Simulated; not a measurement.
# Ba on Al(100), ontop start, 2x2 cell: photoemission fingerprints, part 2 of 5

Aim: how the adsorbate changes the work function, the valence spectrum and the core levels in Ba on Al(100), ontop start, 2x2 cell. Spin–orbit coupling is left out of the bands throughout.

DFT, PBE, plane-wave PAW, default files, scalar-relativistic.

So far, work function, upper face (eV): step 2 (the clean face) 4.27.

### Step 3. Relaxing the atoms

System of this step: BaAl20. The cell holds 21 atoms: 1 Ba and 20 Al. Its edges and angles: a = 5.713 Å, b = 5.713 Å, c = 26.130 Å, α = 90.0°, β = 90.0°, γ = 90.0°. It derives from Al. How the cell was made: adsorbate; added: Ba; site: ontop; coverage 0.25 monolayer; cell: 2x2; on one face. Regions: ad, 1 atom (1 Ba); L1, 4 atoms (4 Al); L2, 4 atoms (4 Al); L3, 4 atoms (4 Al); rest, 8 atoms (8 Al). Vacuum lies along c.

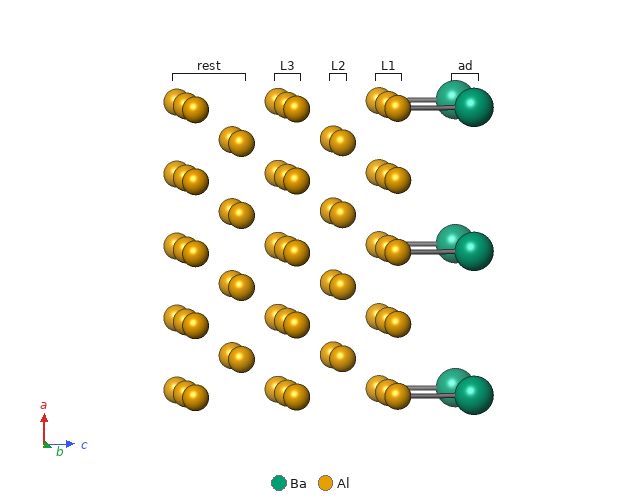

The cell of this step (barium teal, aluminium orange). 2×1×1 cells are drawn. Some periodic images of atoms are drawn too.

Levels and vacuum steps follow bond lengths, so the atoms are relaxed first. 12 atoms are held to stand for the bulk. A dipole correction cancels the field between unlike faces.

input.yaml

```yaml
crystal:
  lattice:
    - [5.713422792, 0.0, 0.0]
    - [0.0, 5.713422792, 0.0]
    - [0.0, 0.0, 26.13]
  atoms:
    - { symbol: Ba, position: [0.003033305, 0.0, 0.712973594] }
    - { symbol: Al, position: [0.0, 0.0, 0.596249522] }
    - { symbol: Al, position: [0.5, 0.0, 0.596249522] }
    - { symbol: Al, position: [0.0, 0.5, 0.596249522] }
    - { symbol: Al, position: [0.5, 0.5, 0.596249522] }
    - { symbol: Al, position: [0.25, 0.25, 0.518943743] }
    - { symbol: Al, position: [0.75, 0.25, 0.518943743] }
    - { symbol: Al, position: [0.25, 0.75, 0.518943743] }
    - { symbol: Al, position: [0.75, 0.75, 0.518943743] }
    - { symbol: Al, position: [0.0, 0.0, 0.441637964] }
    - { symbol: Al, position: [0.5, 0.0, 0.441637964] }
    - { symbol: Al, position: [0.0, 0.5, 0.441637964] }
    - { symbol: Al, position: [0.5, 0.5, 0.441637964] }
    - { symbol: Al, position: [0.25, 0.25, 0.364332185] }
    - { symbol: Al, position: [0.75, 0.25, 0.364332185] }
    - { symbol: Al, position: [0.25, 0.75, 0.364332185] }
    - { symbol: Al, position: [0.75, 0.75, 0.364332185] }
    - { symbol: Al, position: [0.0, 0.0, 0.287026406] }
    - { symbol: Al, position: [0.5, 0.0, 0.287026406] }
    - { symbol: Al, position: [0.0, 0.5, 0.287026406] }
    - { symbol: Al, position: [0.5, 0.5, 0.287026406] }
kpoints:
  mp_grid: { grid: [6, 6, 1] }
scf:
  occupations: { method: fermi_dirac, width: 0.05 }
  n_extra_bands: 16
hamiltonian:
  xc: pbe
  pseudopotentials: { kind: paw }
output:
  forces: true
  write_potential: true
  volumetric_format: []
efield:
  axis: 3
  dipole_correction: true
relax:
  f_tol: 0.03
  max_steps: 45
  constraints: [{ sites: [9, 10, 11, 12, 13, 14, 15, 16, 17, 18, 19, 20] }]
```

Command:

```console
> dft run input.yaml --threads 4 --pin off --max-ram 12288MiB --backend cpu --events-out ev --progress --plain --runs-dir out
```

Numbers of over 12 decimals in the logs are rounded to 6 here.

The log of the run:

```text
[...]
Crystal: 21 atoms, lattice volume = 852.967 Å³
Basis set: ecut = 420 eV, 16795 PW (Γ), exchange–correlation on 80×80×360 points (8 copies of the dense FFT grid, shifted against one another)
Bands: 51, of which v1, the nominal top of the filled ones, is band 35 counted from 1 (34 counted from 0)
Symmetry: 2 space group operations
[...]
k-points: 16 of 36 (time reversal used)
[...]
SCF iter   1: F=—  HF=-16696.142879 eV  |F-HF|=—  |Δ(HF+E_count)|=         —  Δρ=2.14e-3  dr2=1.96e0  ethr=1.77e-3  p=0.432 e·Å  D=9.15e-2 V/Å  ΔV_dip=-2.39 eV  dr2_dipole=1.23e0  V_vac-E_F(+/−)=1.88/4.28 eV  ⟨swp⟩=15.9  Hψ=7306  notcnv=0  defer=8
[...]
SCF iter   6: F=-16696.063529 eV  HF=-16696.063536 eV  |F-HF|=6.52e-6  |Δ(HF+E_count)|=   1.41e-5  Δρ=1.53e-5  dr2=1.13e-5  ethr=3.21e-8  p=0.344 e·Å  D=7.29e-2 V/Å  ΔV_dip=-1.90 eV  dr2_dipole=2.31e-6  V_vac-E_F(+/−)=2.47/4.38 eV  ⟨swp⟩=14.1  Hψ=8370  notcnv=0
WARN: efield: at this solve's end the planar-averaged density reaches 6.15e-5 e/Å³ inside the ramp window [0.9117, 0.0883] (bound 1e-5 e/Å³); the window's nearer edge stands 5.19 Å from this solve's nearest atom along the axis. Its work functions, free energy, forces, stress, dipole, levels and responses can be off, and this figure does not tell by how much. A short vacuum, a low `basis.ecutwfc` or `basis.ecutrho_ratio` and negative occupations (`scf.occupations.method`) can put density there. See the manual's quickstart, § The vacuum guard
SCF 1 converged in 6 iterations: F = -16696.063529 eV  dr2 = 1.13e-5
[...]
relax step   1: F+E_penalty+E_count = -16696.06352949 eV  Δ(F+E_penalty+E_count) = +0.000e0 eV  max|allowed force component| = 7.397e-1 eV/Å  Δτ_max = 0.0000 Å  (6 SCF iters, dr2 threshold 2.25e-5 eV, accepted)
[...]
SCF iter   5: F=-16696.287270 eV  HF=-16696.287268 eV  |F-HF|=2.22e-6  |Δ(HF+E_count)|=   1.45e-5  Δρ=2.03e-5  dr2=9.46e-6  ethr=4.89e-8  p=0.365 e·Å  D=7.75e-2 V/Å  ΔV_dip=-2.02 eV  dr2_dipole=1.52e-6  V_vac-E_F(+/−)=2.36/4.39 eV  ⟨swp⟩=14.0  Hψ=8398  notcnv=0
[...]
SCF 2 converged in 5 iterations: F = -16696.287270 eV  dr2 = 9.46e-6
relax step   2: F+E_penalty+E_count = -16696.28727015 eV  Δ(F+E_penalty+E_count) = -2.237e-1 eV  max|allowed force component| = 1.623e-1 eV/Å  Δτ_max = 0.1995 Å  (5 SCF iters, dr2 threshold 3.42e-5 eV, accepted)
SCF iter   1: F=—  HF=-16696.326796 eV  |F-HF|=—  |Δ(HF+E_count)|=         —  Δρ=1.28e-3  dr2=1.31e-1  ethr=9.35e-4  p=0.365 e·Å  D=7.75e-2 V/Å  ΔV_dip=-2.02 eV  dr2_dipole=1.31e-3  V_vac-E_F(+/−)=2.34/4.37 eV  ⟨swp⟩=3.8  Hψ=2274  notcnv=0  defer=39
[...]
SCF iter   6: F=-16696.314543 eV  HF=-16696.314545 eV  |F-HF|=1.42e-6  |Δ(HF+E_count)|=   1.41e-6  Δρ=5.23e-6  dr2=1.42e-6  ethr=2.35e-9  p=0.374 e·Å  D=7.94e-2 V/Å  ΔV_dip=-2.07 eV  dr2_dipole=6.82e-7  V_vac-E_F(+/−)=2.30/4.38 eV  ⟨swp⟩=12.8  Hψ=7334  notcnv=0
[...]
SCF 3 converged in 6 iterations: F = -16696.314543 eV  dr2 = 1.42e-6
[...]
relax step   3: F+E_penalty+E_count = -16696.31454336 eV  Δ(F+E_penalty+E_count) = -2.727e-2 eV  max|allowed force component| = 5.603e-2 eV/Å  Δτ_max = 0.1138 Å  (6 SCF iters, dr2 threshold 1.65e-6 eV, accepted)
[... from here on, the SCF cycles and remarks between the steps are left out ...]
relax step   4: F+E_penalty+E_count = -16696.31667077 eV  Δ(F+E_penalty+E_count) = -2.127e-3 eV  max|allowed force component| = 6.133e-3 eV/Å  Δτ_max = 0.0154 Å  (6 SCF iters, accepted)
relax step   5: F+E_penalty+E_count = -16696.31672725 eV  Δ(F+E_penalty+E_count) = -5.649e-5 eV  max|allowed force component| = 5.170e-3 eV/Å  Δτ_max = 0.0049 Å  (4 SCF iters, accepted)
relax step   6: F+E_penalty+E_count = -16696.31683793 eV  Δ(F+E_penalty+E_count) = -1.107e-4 eV  max|allowed force component| = 8.289e-3 eV/Å  Δτ_max = 0.0173 Å  (5 SCF iters, accepted)
relax step   7: F+E_penalty+E_count = -16696.31704591 eV  Δ(F+E_penalty+E_count) = -2.080e-4 eV  max|allowed force component| = 1.216e-2 eV/Å  Δτ_max = 0.0214 Å  (5 SCF iters, accepted)
relax step   8: F+E_penalty+E_count = -16696.31836303 eV  Δ(F+E_penalty+E_count) = -1.317e-3 eV  max|allowed force component| = 2.452e-2 eV/Å  Δτ_max = 0.0680 Å  (7 SCF iters, accepted)
relax step   9: F+E_penalty+E_count = -16696.32342108 eV  Δ(F+E_penalty+E_count) = -5.058e-3 eV  max|allowed force component| = 4.357e-2 eV/Å  Δτ_max = 0.1343 Å  (7 SCF iters, accepted)
relax step  10: F+E_penalty+E_count = -16696.33466294 eV  Δ(F+E_penalty+E_count) = -1.124e-2 eV  max|allowed force component| = 6.876e-2 eV/Å  Δτ_max = 0.2000 Å  (6 SCF iters, dr2 threshold 1.90e-6 eV, accepted)
relax step  11: F+E_penalty+E_count = -16696.34503950 eV  Δ(F+E_penalty+E_count) = -1.038e-2 eV  max|allowed force component| = 9.308e-2 eV/Å  Δτ_max = 0.1563 Å  (5 SCF iters, dr2 threshold 4.73e-6 eV, accepted)
relax step  12: F+E_penalty+E_count = -16696.35601469 eV  Δ(F+E_penalty+E_count) = -1.098e-2 eV  max|allowed force component| = 9.095e-2 eV/Å  Δτ_max = 0.1420 Å  (5 SCF iters, dr2 threshold 8.66e-6 eV, accepted)
relax step  13: F+E_penalty+E_count = -16696.37170915 eV  Δ(F+E_penalty+E_count) = -1.569e-2 eV  max|allowed force component| = 4.439e-2 eV/Å  Δτ_max = 0.1935 Å  (5 SCF iters, dr2 threshold 7.90e-6 eV, accepted)
relax step  14: F+E_penalty+E_count = -16696.38196242 eV  Δ(F+E_penalty+E_count) = -1.025e-2 eV  max|allowed force component| = 5.416e-2 eV/Å  Δτ_max = 0.1970 Å  (8 SCF iters, accepted)
relax step  15: F+E_penalty+E_count = -16696.38680081 eV  Δ(F+E_penalty+E_count) = -4.838e-3 eV  max|allowed force component| = 3.356e-2 eV/Å  Δτ_max = 0.1988 Å  (8 SCF iters, accepted)
relax step  16: F+E_penalty+E_count = -16696.38701049 eV  Δ(F+E_penalty+E_count) = -2.097e-4 eV  max|allowed force component| = 4.929e-2 eV/Å  Δτ_max = 0.1061 Å  (8 SCF iters, accepted)
relax step  17: F+E_penalty+E_count = -16696.38762248 eV  Δ(F+E_penalty+E_count) = -6.120e-4 eV  max|allowed force component| = 1.807e-2 eV/Å  Δτ_max = 0.0263 Å  (4 SCF iters, dr2 threshold 9.33e-7 eV, accepted)
[...]
SCF iter   3: F=-16696.387623 eV  HF=-16696.387623 eV  |F-HF|=1.34e-8  |Δ(HF+E_count)|=   7.48e-8  Δρ=1.44e-6  dr2=7.37e-8  ethr=1.43e-10  p=0.372 e·Å  D=7.90e-2 V/Å  ΔV_dip=-2.06 eV  dr2_dipole=1.19e-10  V_vac-E_F(+/−)=2.32/4.38 eV  ⟨swp⟩=10.1  Hψ=6382  notcnv=0
[...]
SCF 18 converged in 3 iterations: F = -16696.387623 eV  dr2 = 7.37e-8
relax step  18: F+E_penalty+E_count = -16696.38762292 eV  Δ(F+E_penalty+E_count) = -4.406e-7 eV  max|allowed force component| = 1.806e-2 eV/Å  Δτ_max = 0.0000 Å  (3 SCF iters, accepted)
NSCF: frozen V_eff on 16 k-points
[...]
WARN: The output density's exchange-correlation potential varies sharply where the density is thin. Do not read a vacuum level from v_tot or v_xc, or from such a field of the output density. On a cell that repeats whose density bears no net charge and no dipole along the vacuum's axis use v_es (v_loc + v_h of the components); under efield.dipole_correction with no amplitude use v_es + v_field, which holds any externa [...]
SCF converged after 3 iterations
Free energy (F): -16696.387623 eV
[...]
Internal energy: -16696.298951 eV  (E = F + TS)
E sigma→0 (E₀):  -16696.343287 eV
Entropy (-TS):   -0.088672 eV (-4.222 meV/atom)
Fermi energy:    1.735521 eV
Dipole field:    D = 0.078988 V/Å  (p = 0.372335 e·Å, saw-weighted, corrected)
Work function:   Φ+ = 2.3181 eV   Φ− = 4.3831 eV
[...]
Vacuum region:   at the solve's end the planar-averaged density reaches 4.60e-5 e/Å³ inside the ramp window [0.9117, 0.0883] (bound 1e-5 e/Å³)
[...]
--- Forces (eV/Å), atoms counted from 1 ---
  atom   1  Ba     0.00244149     0.00000000    -0.00726923
  atom   2  Al     0.01164105     0.00000000    -0.00780672
  atom   3  Al    -0.01806438     0.00000000     0.01157173
  atom   4  Al     0.00252716     0.00000000    -0.00272151
  atom   5  Al    -0.00070378     0.00000000     0.00734109
  atom   6  Al    -0.00811800    -0.00744418     0.00340586
  atom   7  Al     0.01144750     0.00111014    -0.00984888
  atom   8  Al    -0.00811800     0.00744418     0.00340586
  atom   9  Al     0.01144750    -0.00111014    -0.00984888
  atom  10  Al    -0.01304796     0.00000000     0.07737375
  atom  11  Al     0.01109881     0.00000000     0.07436065
  atom  12  Al     0.04558804     0.00000000    -0.05102688
  atom  13  Al    -0.04797495     0.00000000    -0.05455969
  atom  14  Al     0.00019027     0.01411217     0.14037493
  atom  15  Al    -0.00016744    -0.01125236     0.15090960
  atom  16  Al     0.00019027    -0.01411217     0.14037493
  atom  17  Al    -0.00016744     0.01125236     0.15090960
  atom  18  Al    -0.03143909     0.00000000    -0.15708500
  atom  19  Al     0.03144990     0.00000000    -0.15728108
  atom  20  Al    -0.00001734     0.00000000    -0.15125349
  atom  21  Al    -0.00007307     0.00000000    -0.15147478
  max |Σ_I F_I| component: 1.48e-4 eV/Å
--- Band table (eV; the first three rows and the last of 16) ---
  k-point 0: bands = [... 31 lower, 0.6362, 1.2157, 1.2614, 1.4198, 1.4524, 1.5026, 1.5466, 1.7149, ... 12 higher]
  k-point 1: bands = [... 31 lower, 0.7150, 1.1263, 1.4529, 1.5471, 1.6325, 1.6622, 2.1578, 2.2357, ... 12 higher]
  k-point 2: bands = [... 31 lower, 1.1700, 1.2680, 1.2808, 1.6370, 1.8111, 1.9020, 2.5049, 2.7101, ... 12 higher]
  k-point 15: bands = [... 31 lower, 1.6519, 2.1609, 2.1613, 2.1666, 2.1760, 2.7239, 2.7247, 2.7442, ... 12 higher]
--- Relaxed structure (18 steps of the walk, 18 accepted, 0 SCFs on fresh bases) ---
  F+E_penalty+E_count = -16696.38762292 eV   max|allowed force component| = 1.806e-2 eV/Å
  atoms:
    - { symbol: Ba, position: [0.250904, 0.0, 0.702419] }
    - { symbol: Al, position: [-0.00623943, 0.0, 0.593300] }
    - { symbol: Al, position: [0.505915, 0.0, 0.593059] }
    - { symbol: Al, position: [0.0011466, 0.5, 0.606008] }
    - { symbol: Al, position: [0.498099, 0.5, 0.605754] }
    - { symbol: Al, position: [0.249880, 0.256101, 0.519771] }
    - { symbol: Al, position: [0.749652, 0.255523, 0.519348] }
    - { symbol: Al, position: [0.249880, 0.743899, 0.519771] }
    - { symbol: Al, position: [0.749652, 0.744477, 0.519348] }
    - { symbol: Al, position: [0.0, 0.0, 0.441637964] }
    - { symbol: Al, position: [0.5, 0.0, 0.441637964] }
    - { symbol: Al, position: [0.0, 0.5, 0.441637964] }
    - { symbol: Al, position: [0.5, 0.5, 0.441637964] }
    - { symbol: Al, position: [0.25, 0.25, 0.364332185] }
    - { symbol: Al, position: [0.750000, 0.25, 0.364332185] }
    - { symbol: Al, position: [0.25, 0.750000, 0.364332185] }
    - { symbol: Al, position: [0.750000, 0.750000, 0.364332185] }
    - { symbol: Al, position: [0.0, 0.0, 0.287026406] }
    - { symbol: Al, position: [0.5, 0.0, 0.287026406] }
    - { symbol: Al, position: [0.0, 0.5, 0.287026406] }
    - { symbol: Al, position: [0.5, 0.5, 0.287026406] }
```

The job ended after 3.5 min (4 threads of Intel Xeon 6975P-C (Granite Rapids), shared host; peak memory 1.6 GiB; 13 min of CPU time).

Relaxation path:

| step | energy less that of the first step (eV) | largest force component (eV/Å) |
| --- | --- | --- |
| 1 | 0.0000 | 0.7397 |
| 2 | -0.2237 | 0.1623 |
| 3 | -0.2510 | 0.0560 |
| 4 | -0.2531 | 0.0061 |
| 5 | -0.2532 | 0.0052 |
| 6 | -0.2533 | 0.0083 |
| 7 | -0.2535 | 0.0122 |
| 8 | -0.2548 | 0.0245 |
| 9 | -0.2599 | 0.0436 |
| 10 | -0.2711 | 0.0688 |
| 11 | -0.2815 | 0.0931 |
| 12 | -0.2925 | 0.0910 |
| 13 | -0.3082 | 0.0444 |
| 14 | -0.3184 | 0.0542 |
| 15 | -0.3233 | 0.0336 |
| 16 | -0.3235 | 0.0493 |
| 17 | -0.3241 | 0.0181 |
| 18 | -0.3241 | 0.0181 |

Forces are held to the 2 operations that the run works with; a distortion that breaks them can't arise in this run.

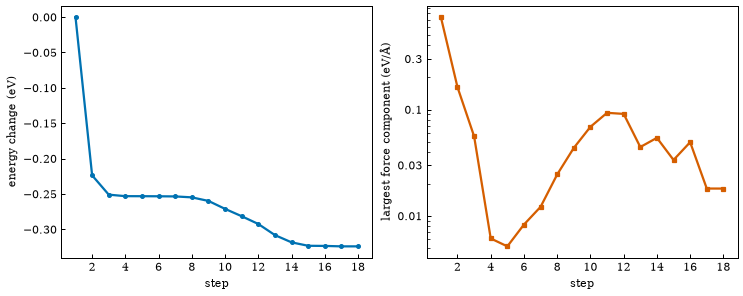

Energy and largest force along the relaxation.

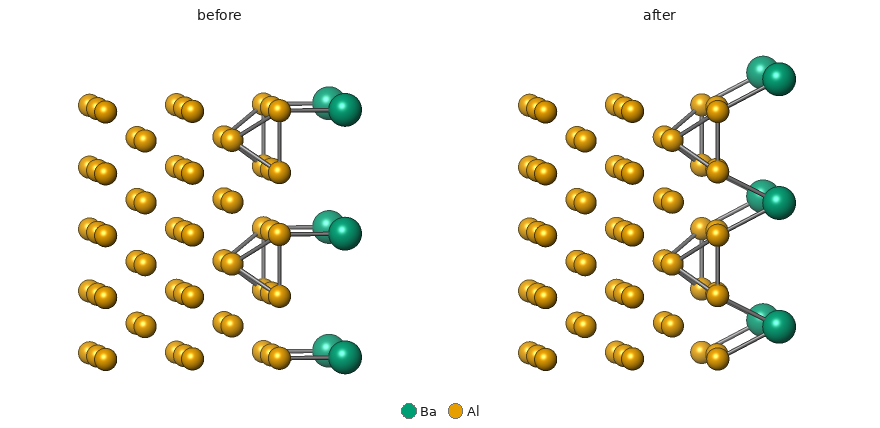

The structure before and after the relaxation, drawn at the same scale.

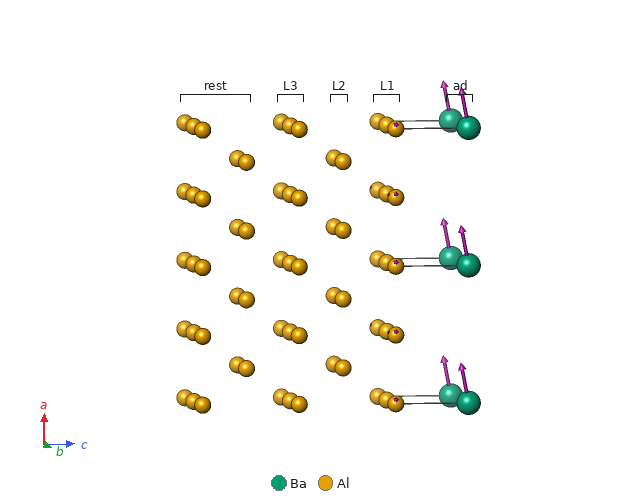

Displacements in the relaxation, scaled; the longest in the cell stands for 1.44 Å. 2×1×1 cells are drawn. Some periodic images of atoms are drawn too.

The atoms that moved most (Å):

| atom | dx | dy | dz | length |
| --- | --- | --- | --- | --- |
| Ba1 | 1.416 | 0.000 | -0.276 | 1.443 |
| Al4 | 0.007 | 0.000 | 0.255 | 0.255 |
| Al5 | -0.011 | 0.000 | 0.248 | 0.249 |
| Al3 | 0.034 | 0.000 | -0.083 | 0.090 |
| Al2 | -0.036 | 0.000 | -0.077 | 0.085 |
| Al6 | -0.001 | 0.035 | 0.022 | 0.041 |
| Al8 | -0.001 | -0.035 | 0.022 | 0.041 |
| Al7 | -0.002 | 0.032 | 0.011 | 0.033 |

Final coordinates:

```cif
data_structure
_symmetry_space_group_name_H-M 'P 1'
_symmetry_Int_Tables_number 1
_cell_length_a 5.7134
_cell_length_b 5.7134
_cell_length_c 26.1300
_cell_angle_alpha 90.000
_cell_angle_beta 90.000
_cell_angle_gamma 90.000
_cell_volume 852.97
loop_
_atom_site_label
_atom_site_type_symbol
_atom_site_fract_x
_atom_site_fract_y
_atom_site_fract_z
_atom_site_occupancy
Ba1 Ba 0.25090 0.00000 0.70242 1
Al2 Al 0.99376 0.00000 0.59330 1
Al3 Al 0.50592 0.00000 0.59306 1
Al4 Al 0.00115 0.50000 0.60601 1
Al5 Al 0.49810 0.50000 0.60575 1
Al6 Al 0.24988 0.25610 0.51977 1
Al7 Al 0.74965 0.25552 0.51935 1
Al8 Al 0.24988 0.74390 0.51977 1
Al9 Al 0.74965 0.74448 0.51935 1
Al10 Al 0.00000 0.00000 0.44164 1
Al11 Al 0.50000 0.00000 0.44164 1
Al12 Al 0.00000 0.50000 0.44164 1
Al13 Al 0.50000 0.50000 0.44164 1
Al14 Al 0.25000 0.25000 0.36433 1
Al15 Al 0.75000 0.25000 0.36433 1
Al16 Al 0.25000 0.75000 0.36433 1
Al17 Al 0.75000 0.75000 0.36433 1
Al18 Al 0.00000 0.00000 0.28703 1
Al19 Al 0.50000 0.00000 0.28703 1
Al20 Al 0.00000 0.50000 0.28703 1
Al21 Al 0.50000 0.50000 0.28703 1
```

Numbers from this step:

```
free energy               : -16696.3876 eV
energy at zero smearing   : -16696.3433 eV
smearing term TS          : 0.08867 eV
Fermi energy              : 1.736 eV
symmetry operations       : 2
work function, upper face : 2.316 eV
work function, lower face : 4.383 eV
```

The relaxation ends 15 meV an atom lower, with a largest force component of 0.018 eV/Å on the free atoms. Between step 2 and this run (21 atoms) the value for the work function, upper face moves from 4.27 eV to 2.32 eV (-46 %).

(Part 2 of 5 ends here.)

[Logs are printed without paths, hosts, clocks, repeated set-up lines and the standing remarks that a program may print on its own settings, such as how far it seeks lower states.]

[Hosts, paths, dates, database ids (printed as entryN), source tags and the programs' standing remarks are cut or masked in the printed files.]

[Maps of the electrostatic potential energy from the program leave out the sawtooth potential of an applied field or a dipole correction, so their vacuum need not be flat; work functions include it.]
